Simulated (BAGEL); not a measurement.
**One shape, several levels: singlet [Si2H5]+**

Aim: a comparison of 5 runs (HF/3-21G, B3LYP/6-31G*, B3LYP/def2-SVPD, PBE0/def2-SVPD, RI-MP2/def2-SVPD) of singlet [Si2H5]+. 

Program for the calculation: BAGEL 1.2.2.

## Step 1: The molecule

The species is [Si2H5]+ (7 atoms), meant as a singlet with charge +1. SMILES of the parent species: `[SiH2][SiH3]`. Geometry: relaxed at PBE0-D4/def2-TZVP. That shape belongs to the parent species and isn't relaxed for this state.

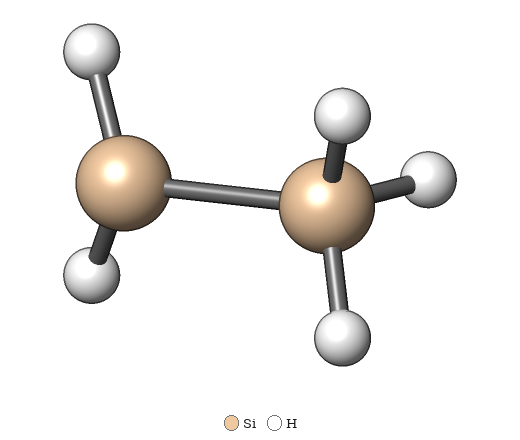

The structure, seen from a chosen angle (silicon light orange, hydrogen white).

## Step 2: A single-point energy at HF/3-21G (density fitting with qzvpp-jkfit) (run 1)

File input.json:

```json
{ "bagel": [

{
  "title": "molecule",
  "basis": "3-21g",
  "df_basis": "qzvpp-jkfit",
  "angstrom": "true",
  "geometry": [
    { "atom": "Si", "xyz": [      -0.209600,      -1.361200,      -0.191100 ] },
    { "atom": "Si", "xyz": [       0.357900,       0.889200,      -0.062000 ] },
    { "atom": "H", "xyz": [      -0.002600,      -2.123900,       1.070300 ] },
    { "atom": "H", "xyz": [      -1.573600,      -1.624600,      -0.725600 ] },
    { "atom": "H", "xyz": [       0.210000,       1.502800,      -1.408000 ] },
    { "atom": "H", "xyz": [      -0.495800,       1.643100,       0.898600 ] },
    { "atom": "H", "xyz": [       1.774900,       1.006800,       0.372200 ] }
  ]
},

{
  "title": "hf",
  "charge": 1
},

{
  "title": "print",
  "file": "orbitals.molden",
  "orbitals": "true"
}

]}
```

The run is started by

```bash
$ BAGEL_NUM_THREADS=1 BAGEL input.json > input.out
```

Standard output:

```text
* using 1 threads per process

  ===============================================================
  ===============================================================

  *** Geometry ***

  { "atom" : "Si", "xyz" : [     -0.396087,     -2.572295,     -0.361127 ] },
  { "atom" : "Si", "xyz" : [      0.676333,      1.680344,     -0.117163 ] },
  { "atom" : "H", "xyz" : [     -0.004913,     -4.013589,      2.022574 ] },
  { "atom" : "H", "xyz" : [     -2.973673,     -3.070049,     -1.371185 ] },
  { "atom" : "H", "xyz" : [      0.396842,      2.839880,     -2.660734 ] },
  { "atom" : "H", "xyz" : [     -0.936926,      3.105009,      1.698108 ] },
  { "atom" : "H", "xyz" : [      3.354075,      1.902576,      0.703356 ] },

  Number of auxiliary basis functions:      346

  Since a DF basis is specified, we compute 2- and 3-index integrals:
    o Being stored without compression. Storage requirement is 0.004 GB

  Number of basis functions:       36
  Number of electrons      :       33

    * METHOD: MOLECULE                             0.06

  *** RHF ***

  === Nuclear Repulsion ===
    82.7973840228

      * DIIS with orbital gradients will be used.

  === RHF iteration (3-21g) ===
      0       -577.28566454          0.01291390           0.01
      1       -577.34063164          0.00327678           0.01
      2       -577.34281726          0.00073013           0.01
[... 8 lines of this table left out ...]
     11       -577.34302573          0.00000000           0.01
    * SCF iteration converged.

    * Permanent dipole moment:
           (    0.160997,     1.367928,     0.238900) a.u.

    * METHOD: HF                                   0.14

    * METHOD: PRINT                                0.00

  ===============================================================
```

Wall time 0.32 s (1 thread of Arm Neoverse V2, shared host).

## Step 3: The energy at B3LYP/6-31G(d) (density fitting with qzvpp-jkfit, spherical functions) (run 2)

input.json, as its differences from that of step 2:

```diff
@@ -4,5 +4,5 @@
   "title": "molecule",
-  "basis": "3-21g",
+  "basis": "6-31gs.json",
   "df_basis": "qzvpp-jkfit",
-  "angstrom": "true",
+  "angstrom": true,
   "geometry": [
@@ -19,3 +19,4 @@
 {
-  "title": "hf",
+  "title": "ks",
+  "xc_func": "b3lyp",
   "charge": 1
@@ -26,3 +27,3 @@
   "file": "orbitals.molden",
-  "orbitals": "true"
+  "orbitals": true
 }
```

The basis set 6-31G* is read from a file made from the Basis Set Exchange's data (not shown).

The run is started by

```bash
$ BAGEL_NUM_THREADS=1 BAGEL input.json > input.out
```

Standard output:

```text
* using 1 threads per process

  ===============================================================
  ===============================================================

  *** Geometry ***

[... 20 lines left out ...]
    * Removing 10150 points whose weight is below 1.00e-10
[... 2 lines left out ...]
  === Nuclear Repulsion ===
    82.7973840228

       - DIIS with orbital gradients will be used.

  === KS iteration (b3lyp / 6-31gs.json) ===
      0       -570.76840329          0.13604758           0.13
      1       -578.50035432          0.07559352           0.13
      2       -577.80436223          0.11067138           0.13
[... 11 lines of this table left out ...]
     14       -581.62828427          0.00000001           0.13
    * SCF iteration converged.

    * Permanent dipole moment:
           (    0.183786,     1.191319,     0.169910) a.u.

    * METHOD: KS                                   2.15

    * METHOD: PRINT                                0.00

  ===============================================================
```

It took 2.4 s on 1 thread of Arm Neoverse V2, shared host; peak memory 0.24 GiB.

## Step 4: A single-point energy at B3LYP/def2-SVPD (density fitting with qzvpp-jkfit) (run 3)

File job.json:

```json
{ "bagel": [

{
  "title": "molecule",
  "basis": "def2-svpd.json",
  "df_basis": "qzvpp-jkfit",
  "angstrom": true,
  "geometry": [
    { "atom": "Si", "xyz": [      -0.209600,      -1.361200,      -0.191100 ] },
    { "atom": "Si", "xyz": [       0.357900,       0.889200,      -0.062000 ] },
    { "atom": "H", "xyz": [      -0.002600,      -2.123900,       1.070300 ] },
    { "atom": "H", "xyz": [      -1.573600,      -1.624600,      -0.725600 ] },
    { "atom": "H", "xyz": [       0.210000,       1.502800,      -1.408000 ] },
    { "atom": "H", "xyz": [      -0.495800,       1.643100,       0.898600 ] },
    { "atom": "H", "xyz": [       1.774900,       1.006800,       0.372200 ] }
  ]
},

{
  "title": "ks",
  "xc_func": "b3lyp",
  "charge": 1
},

{
  "title": "print",
  "file": "orbitals.molden",
  "orbitals": true
}

]}
```

The basis set def2-SVPD is read from a file made from the Basis Set Exchange's data (not shown).

The run is started by

```bash
$ BAGEL_NUM_THREADS=1 BAGEL job.json > job.out
```

Standard output:

```text
* using 1 threads per process

  ===============================================================
  ===============================================================

  *** Geometry ***

[... 20 lines left out ...]
    * Removing 10150 points whose weight is below 1.00e-10
[... 2 lines left out ...]
  === Nuclear Repulsion ===
    82.7973840228

       - DIIS with orbital gradients will be used.

  === KS iteration (b3lyp / def2-svpd.json) ===
      0       -570.00002814          0.07082721           0.22
      1       -572.58513554          0.07879516           0.21
      2       -572.22406030          0.07205159           0.21
[... 12 lines of this table left out ...]
     15       -581.48610232          0.00000001           0.21
    * SCF iteration converged.

    * Permanent dipole moment:
           (    0.162319,     1.141708,     0.175001) a.u.

    * METHOD: KS                                   3.70

    * METHOD: PRINT                                0.01

  ===============================================================
```

Wall time 4.2 s (1 thread of Arm Neoverse V2, shared host); peak memory 0.38 GiB.

Run 4 isn't shown in full; the table further down has it.

## Step 5: The energy at RI-MP2/def2-SVPD (density fitting with qzvpp-jkfit) (run 5)

input.json, as its differences from that of step 3:

```diff
@@ -4,5 +4,5 @@
   "title": "molecule",
-  "basis": "6-31gs.json",
+  "basis": "def2-svpd.json",
   "df_basis": "qzvpp-jkfit",
-  "angstrom": true,
+  "angstrom": "true",
   "geometry": [
@@ -18,13 +18,5 @@
 
-{
-  "title": "ks",
-  "xc_func": "b3lyp",
-  "charge": 1
-},
+{ "title": "hf", "charge": 1 },
 
-{
-  "title": "print",
-  "file": "orbitals.molden",
-  "orbitals": true
-}
+{ "title": "mp2", "charge": 1, "ncore": 10 }
```

The basis set def2-SVPD is read from a file made from the Basis Set Exchange's data (not shown).

The run is started by

```bash
$ BAGEL_NUM_THREADS=1 BAGEL input.json > input.out
```

Standard output:

```text
* using 1 threads per process

  ===============================================================
  ===============================================================

  *** Geometry ***

[... 31 lines left out ...]
    * SCF iteration converged.
[... 1 line left out ...]
    * Permanent dipole moment:
[... 2 lines left out ...]
    * METHOD: HF                                   0.38

  *** RHF ***

  === Nuclear Repulsion ===
    82.7973840228

      * DIIS with orbital gradients will be used.

  === RHF iteration (def2-svpd.json) ===
      0       -580.25852415          0.00000000           0.02
    * SCF iteration converged.

    * Permanent dipole moment:
           (    0.148423,     1.362222,     0.248559) a.u.

  === DF-MP2 calculation ===

    * freezing 10 orbitals
    * 3-index integral transformation done
    * assembly done

      MP2 correlation energy:   -0.1885167116      0.01

      MP2 total energy:       -580.4470408634

    * METHOD: MP2                                  0.07

  ===============================================================
```

Wall time 0.66 s (1 thread of Arm Neoverse V2, shared host).

## Step 6: All runs side by side

```csv
run,level,frozen core orbitals,energy (Eh),HOMO energy (eV),LUMO energy (eV),HOMO–LUMO gap (eV),wall time
1,HF/3-21G (density fitting with qzvpp-jkfit),–,-577.343026,-17.58,-7.21,10.38,0.32 s
2,"B3LYP/6-31G* (density fitting with qzvpp-jkfit, spherical functions)",–,-581.628284,-14.60,-10.60,4.00,2.4 s
3,B3LYP/def2-SVPD (density fitting with qzvpp-jkfit),–,-581.486102,-14.59,-10.59,4.00,4.2 s
4,PBE0/def2-SVPD (density fitting with qzvpp-jkfit),–,-581.188726,-14.79,-10.36,4.42,3.9 s
5,RI-MP2/def2-SVPD (density fitting with qzvpp-jkfit),10,-580.447041,–,–,–,0.66 s
```

## Step 7: Outcome

| quantity | value |
| --- | --- |
| run 5: total energy | -580.44704 Eh |
| run 5: correlation energy (10 core orbitals frozen) | -188.5 mEh |

**Reading.** Over runs 1, 2, 3, 4 the HOMO–LUMO gap runs from 4.00 eV (B3LYP/6-31G*) to 10.38 eV (HF/3-21G). The two ends differ in method and basis. Totals of different functionals can't be ranked against each other. All runs together took 11 s, the longest 4.2 s.
